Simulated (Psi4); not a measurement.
# Single-point calculation, with input and output: CH₃AlO

CH₃AlO (Al(CO)H3), computed with B3LYP/6-31G*, RKS (Psi4 1.11).

The geometry comes from this level: GFN2-xTB.

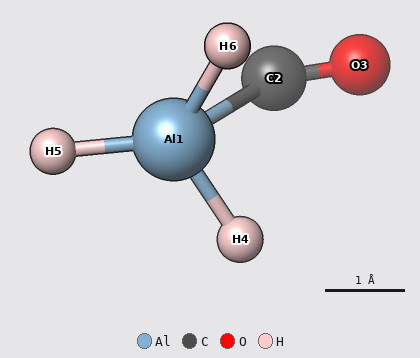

**Figure 1.** The structure (ball-and-stick view, seen at a tilt; atoms are numbered from 1 in the order of the input). Sticks mark near contacts.

## The input (job.in)
```
memory 1600 MB

molecule {
  Al    -0.37701926    -0.02364047    -1.44690660
  C      0.33788303     0.85880493     2.34293914
  O      1.10101113    -0.00640617     4.12975078
  H      2.57921160    -0.36621003    -1.30016937
  H     -1.47837054     1.48334052    -3.69169337
  H     -2.16271596    -1.94590768    -0.03392058
  units bohr
  symmetry c1
}

set basis 6-31G*
set puream true
set scf_type pk
set dft_radial_points 250
set dft_spherical_points 1202

energy_value = energy('b3lyp')
print_variables()
```

Command:
```bash
psi4 job.in job.out -n 1
```

## The program's output
```
Psi4 1.11 release

   => Loading Basis Set <=

    Name: 6-31G*
    Role: ORBITAL
    Keyword: BASIS

         ---------------------------------------------------------
                                   SCF
                              RKS Reference
                        1 Threads,   1525 MiB Core
         ---------------------------------------------------------

  ==> Geometry <==

    Molecular point group: c1
    Full point group: C1

    Geometry (in Bohr), charge = 0, multiplicity = 1:

       Center              X                  Y                   Z               Mass
    ------------   -----------------  -----------------  -----------------  -----------------
         AL          -0.556716578585    -0.174159179788    -2.310104295348    26.981538530000
         C            0.158185711415     0.708286220212     1.479741444652    12.000000000000
         O            0.921313811415    -0.156924879788     3.266553084652    15.994914619570
         H            2.399514281415    -0.516728739788    -2.163367065348     1.007825032230
         H           -1.658067858585     1.332821810212    -4.554891065348     1.007825032230
         H           -2.342413278585    -2.096426389788    -0.897118275348     1.007825032230

  Running in c1 symmetry.

  Rotational constants: A =      2.25535  B =      0.14899  C =      0.14896 [cm^-1]
  Rotational constants: A =  67613.64095  B =   4466.72497  C =   4465.61120 [MHz]
  Nuclear repulsion =   81.517240354628356

  Charge       = 0
  Multiplicity = 1
  Electrons    = 30
  Nalpha       = 15
  Nbeta        = 15

  ==> Algorithm <==

  SCF Algorithm Type is PK.
  DIIS enabled.
  MOM disabled.
  Fractional occupation disabled.
  Guess Type is SAD.
  Energy threshold   = 1.00e-06
  Density threshold  = 1.00e-06
  Integral threshold = 1.00e-12

  ==> Primary Basis <==

  Basis Set: 6-31G*
    Blend: 6-31G*
    Number of shells: 26
    Number of basis functions: 52
    Number of Cartesian functions: 55
    Spherical Harmonics?: true
    Max angular momentum: 2

  ==> DFT Potential <==

   => LibXC <=

    Version 7.1.2

   => Composite Functional: B3LYP <=

    B3LYP Hyb-GGA Exchange-Correlation Functional

    Deriv               =              1
    GGA                 =           TRUE
    Meta                =          FALSE

    Exchange Hybrid     =           TRUE
    MP2 Hybrid          =          FALSE

   => Exchange Functionals <=

    0.0800   Slater exchange
    0.7200         Becke 88

   => Exact (HF) Exchange <=

    0.2000               HF

   => Correlation Functionals <=

    0.1900   Vosko, Wilk & Nusair (VWN5_RPA)
    0.8100   Lee, Yang & Parr

   => LibXC Density Thresholds  <==

    XC_HYB_GGA_XC_B3LYP:  1.00E-15

   => Molecular Quadrature <=

    Radial Scheme          =       TREUTLER
    Pruning Scheme         =           NONE
    Nuclear Scheme         =       TREUTLER

    Blocking Scheme        =         OCTREE
    BS radius alpha        =              1
    Pruning alpha          =              1
    Radial Points          =            250
    Spherical Points       =           1202
    Total Points           =        1714903
    Total Blocks           =          11156
    Max Points             =            256
    Max Functions          =             51
    Weights Tolerance      =       1.00E-15

  ==> Integral Setup <==

  Using in-core PK algorithm.
   Calculation information:
      Number of atoms:                   6
      Number of AO shells:              26
      Number of primitives:             69
      Number of atomic orbitals:        55
      Number of basis functions:        52

      Integral cutoff                 1.00e-12
      Number of threads:                 1

  Performing in-core PK
  Using 1900262 doubles for integral storage.
  We computed 58200 shell quartets total.
  Whereas there are 61776 unique shell quartets.

  ==> DiskJK: Disk-Based J/K Matrices <==

    J tasked:                  Yes
    K tasked:                  Yes
    wK tasked:                  No
    Memory [MiB]:               55
    Schwarz Cutoff:          1E-12

  Cached 50.0% of DFT collocation blocks in 1.055 [GiB].

  Minimum eigenvalue in the overlap matrix is 1.1305591840E-02.
  Reciprocal condition number of the overlap matrix is 2.8260147461E-03.
    Using symmetric orthogonalization.

  ==> Pre-Iterations <==

  SCF Guess: Superposition of Atomic Densities via on-the-fly atomic UHF (no occupation information).

   -------------------------
    Irrep   Nso     Nmo
   -------------------------
     A         52      52
   -------------------------
    Total      52      52
   -------------------------

  ==> Iterations <==

                        Total Energy        Delta E     RMS |[F,P]|

   @RKS iter SAD:  -356.85412369215385   -3.56854e+02   0.00000e+00
   @RKS iter   1:  -357.45822772716417   -6.04104e-01   6.06216e-03 ADIIS/DIIS
   @RKS iter   2:  -357.44662007029439    1.16077e-02   8.27232e-03 ADIIS/DIIS
   @RKS iter   3:  -357.50366002672473   -5.70400e-02   3.13586e-03 ADIIS/DIIS
   @RKS iter   4:  -357.51537788680520   -1.17179e-02   2.51153e-04 ADIIS/DIIS
   @RKS iter   5:  -357.51546518802274   -8.73012e-05   4.03188e-05 DIIS
   @RKS iter   6:  -357.51546735625936   -2.16824e-06   9.95856e-06 DIIS
   @RKS iter   7:  -357.51546753072256   -1.74463e-07   1.64321e-06 DIIS
   @RKS iter   8:  -357.51546753652889   -5.80633e-09   2.85621e-07 DIIS
  Energy and wave function converged.

  ==> Post-Iterations <==

   Electrons on quadrature grid:
      Ntotal   =   30.0000000103 ; deviation = 1.032e-08

    Orbital Energies [Eh]
    ---------------------

    Doubly Occupied:

       1A    -56.018813     2A    -19.286807     3A    -10.345276
       4A     -4.120359     5A     -2.676566     6A     -2.670440
       7A     -2.670300     8A     -1.199046     9A     -0.610594
      10A     -0.523219    11A     -0.506567    12A     -0.488364
      13A     -0.372576    14A     -0.306867    15A     -0.293107

    Virtual:

      16A     -0.076964    17A     -0.055884    18A     -0.008717
      19A      0.067749    20A      0.068497    21A      0.112450
      22A      0.117599    23A      0.188704    24A      0.206379
      25A      0.258686    26A      0.338438    27A      0.436016
      28A      0.525280    29A      0.560594    30A      0.581369
      31A      0.593684    32A      0.595571    33A      0.635893
      34A      0.726582    35A      0.799791    36A      0.872711
      37A      0.921001    38A      0.995572    39A      1.042058
      40A      1.070665    41A      1.122985    42A      1.454255
      43A      1.469595    44A      1.528128    45A      1.614821
      46A      1.660814    47A      1.932612    48A      1.955906
      49A      2.416830    50A      2.571258    51A      2.602668
      52A      2.971737

    Final Occupation by Irrep:
              A
    DOCC [    15 ]
    NA   [    15 ]
    NB   [    15 ]

  @RKS Final Energy:  -357.51546753652889

   => Energetics <=

    Nuclear Repulsion Energy =             81.5172403546283562
    One-Electron Energy =                -654.4071167589611377
    Two-Electron Energy =                 242.5869049636746126
    DFT Exchange-Correlation Energy =     -27.2124960958707369
    Empirical Dispersion Energy =           0.0000000000000000
    VV10 Nonlocal Energy =                  0.0000000000000000
    Total Energy =                       -357.5154675365288881

Computation Completed

Properties will be evaluated at   0.000000,   0.000000,   0.000000 [a0]

Properties computed using the SCF density matrix

 Multipole Moments:

 ------------------------------------------------------------------------------------
     Multipole            Electronic (a.u.)      Nuclear  (a.u.)        Total (a.u.)
 ------------------------------------------------------------------------------------

 L = 1.  Multiply by 2.5417464519 to convert [e a0] to [Debye]
 Dipole X            :          0.5517026           -0.5186576            0.0330449
 Dipole Y            :          0.8830509           -0.5500844            0.3329665
 Dipole Z            :          3.1764638           -2.6358589            0.5406049
 Magnitude           :                                                    0.6357769

 ------------------------------------------------------------------------------------

	total time  =         45 seconds =       0.75 minutes

  Variable Map:
  ----------------------------------------------------------------------------
  "CURRENT ENERGY"              =>    -357.515467536529
  "CURRENT REFERENCE ENERGY"    =>    -357.515467536529
  "DD SOLVATION ENERGY"         =>       0.000000000000
  "DFT FUNCTIONAL TOTAL ENERGY" =>    -357.515467536529
  "DFT TOTAL ENERGY"            =>    -357.515467536529
  "DFT VV10 ENERGY"             =>       0.000000000000
  "DFT XC ENERGY"               =>     -27.212496095871
  "GRID ELECTRONS ALPHA"        =>      15.000000005161
  "GRID ELECTRONS BETA"         =>      15.000000005161
  "GRID ELECTRONS TOTAL"        =>      30.000000010321
  "NUCLEAR REPULSION ENERGY"    =>      81.517240354628
  "ONE-ELECTRON ENERGY"         =>    -654.407116758961
  "PCM POLARIZATION ENERGY"     =>       0.000000000000
  "PE ENERGY"                   =>       0.000000000000
  "SCF ITERATION ENERGY"        =>    -357.515467536529
  "SCF ITERATIONS"              =>       8.000000000000
  "SCF TOTAL ENERGY"            =>    -357.515467536529
  "TWO-ELECTRON ENERGY"         =>     242.586904963675
  "XC GRID RADIAL POINTS"       =>     250.000000000000
  "XC GRID SPHERICAL POINTS"    =>    1202.000000000000
  "XC GRID TOTAL POINTS"        => 1714903.000000000000

  Array Variable Map:
  ----------------------------------------------------------------------------
  "CURRENT DIPOLE"              =>       0.033044948584 ... 0.540604886259 1 by 3
  "SCF DIPOLE"                  =>       0.033044948584 ... 0.540604886259 1 by 3
  "SCF TOTAL ENERGIES"          =>    -356.854123692154 ... -357.515467536529 1 by 9

    Psi4 run time: 0:00:44.90
```

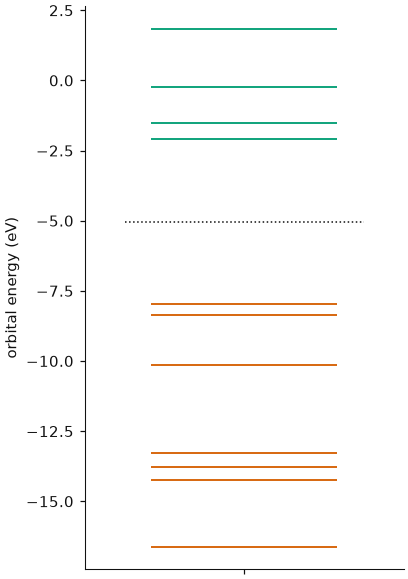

**Figure 2.** Orbital energies near the frontier; the dotted line parts filled from empty levels, and levels within 0.02 eV of each other stand side by side. Highest filled −7.98 eV, lowest empty −2.09 eV, 5.89 eV apart.

## Summary

| quantity | value |
| --- | --- |
| outcome | converged |
| total energy | −357.515468 hartree |
| basis functions | 52 |
| HOMO | −7.98 eV |
| LUMO | −2.09 eV |
| dipole moment | 1.62 D |
| hardware | 1 thread of Intel Xeon @ 2.70GHz, 189 GiB of memory available, shared host |
| wall time | 47 s |
| peak memory | 1.5 GiB |
